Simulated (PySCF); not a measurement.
# C₆H₅F₃O (SMILES CC=C=CC(=O)C(F)(F)F): what the fields show

| atom | x (Å) | y (Å) | z (Å) |
| --- | --- | --- | --- |
| C | 2.3149 | 0.5858 | -0.7628 |
| C | 1.4864 | -0.5625 | -0.2778 |
| C | 0.5384 | -0.4796 | 0.5924 |
| C | -0.4371 | -0.3888 | 1.4682 |
| C | -1.8186 | -0.1332 | 1.1068 |
| O | -2.7506 | -0.0617 | 1.8645 |
| C | -2.0484 | 0.0730 | -0.4223 |
| F | -3.3301 | 0.2796 | -0.7135 |
| F | -1.3592 | 1.1318 | -0.8851 |
| F | -1.6440 | -0.9890 | -1.1418 |
| H | 1.9753 | 1.5214 | -0.3290 |
| H | 3.3583 | 0.4226 | -0.4968 |
| H | 2.2461 | 0.6488 | -1.8470 |
| H | 1.7185 | -1.5302 | -0.7055 |
| H | -0.2542 | -0.5102 | 2.5279 |

Geometry: GFN2-xTB, NEB image 0 of 0 to 8.

All numbers below come from PBE0/pcSseg-1, SCF density, gas phase, non-relativistic (PySCF).

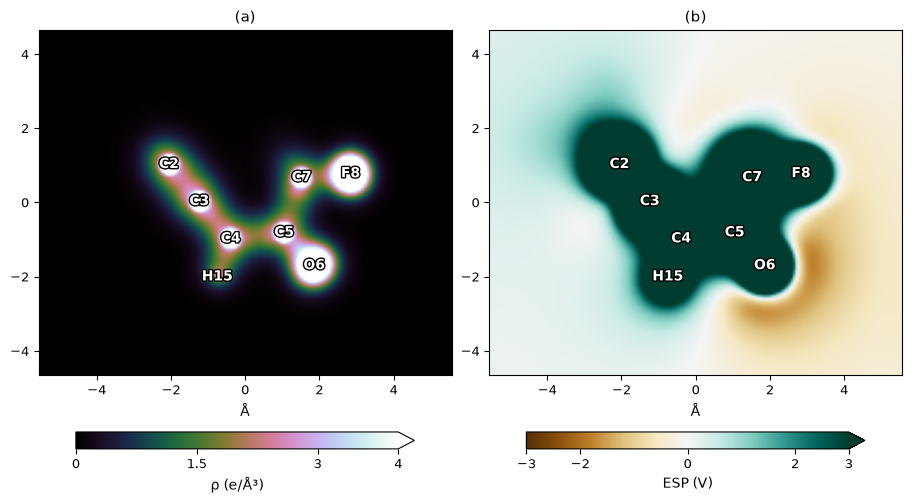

Figure 1. (a) electron density; (b) electrostatic potential on the plane of atoms C3, C4 and H15.

> What does the map show?

The section cuts through C, O, F and H sites. C–O (1.20 Å): ρ is about 3.3 e/Å³ halfway. C–C (1.29 Å): ρ is about 2.4 e/Å³ halfway. C–F (1.33 Å): ρ at the midpoint is about 2.4 e/Å³. C–H (1.08 Å): ρ is about 2 e/Å³ halfway. C–C (1.45 Å): ρ at the midpoint is about 1.9 e/Å³. In this plane, outside the dense part of the molecule, the potential is most negative (−1.8 V) near O6.

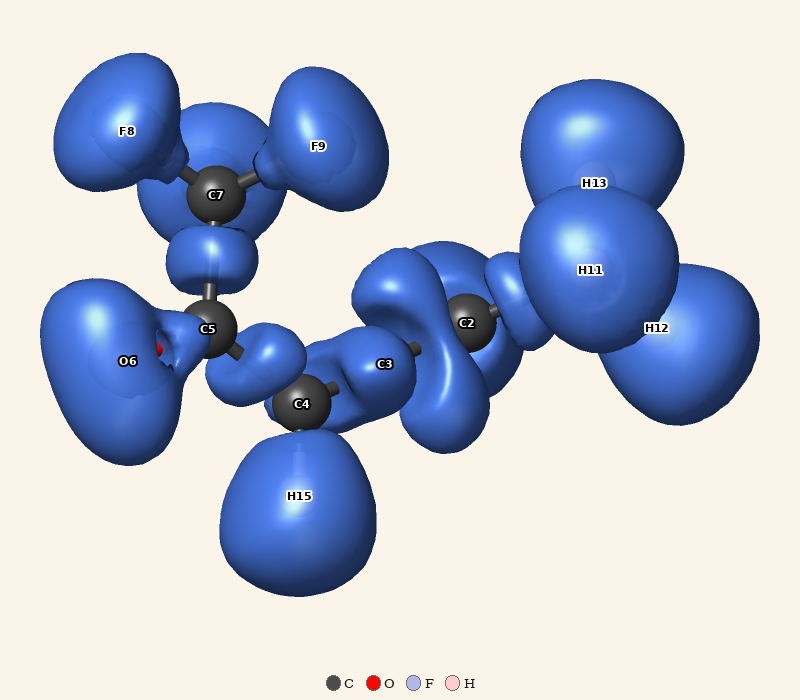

Figure 2. Isosurface of the electron localisation function at 0.75 (blue), seen at a tilt. Core shells and regions of very low density are left out.

> Where are the electrons localised?

The surface consists of five regions between bonded C–C atoms (shared pairs), five regions around hydrogen nuclei, three regions on F in which the atom's valence shell and bonds are merged and one region on O in which the atom's valence shell and bonds are merged. Along the contacts the grid gives the following. C–O (1.20 Å): the ELF peaks at about 0.85 between the atoms (a short, multiple covalent bond). C–C (1.29 Å): the ELF peaks at about 0.90 between the atoms; a multiple bond.

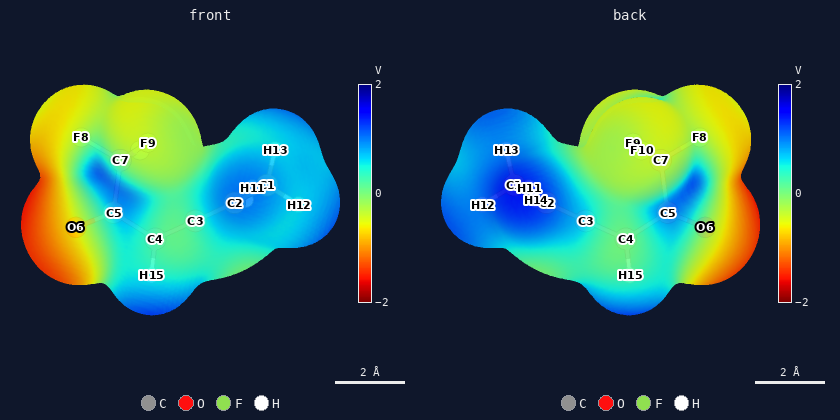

Figure 3. The electrostatic potential painted on the density surface at 0.002 e/bohr³, seen from the front and from behind; the colour scale runs from red (negative) to blue (positive).

> Which sites attract a positive test charge, and which a negative one?

A positive charge is drawn to the negative regions and a negative charge to the positive ones. The most negative region (about −1.5 V, or −35 kcal/mol for a unit charge) lies over O6, the most positive (about +1.4 V, or +32 kcal/mol for a unit charge) over H14. O6 is a likely acceptor of a hydrogen bond.

> What dipole moment does the calculation give?

Its dipole moment is 4.47 D.

The PBE0/pcSseg-1 NMR shielding run behind this (15 atoms in its input) needed 35 s of wall time on one thread of Arm Neoverse V2, with a peak memory of 0.85 GiB. The host was shared, so the time is rough.
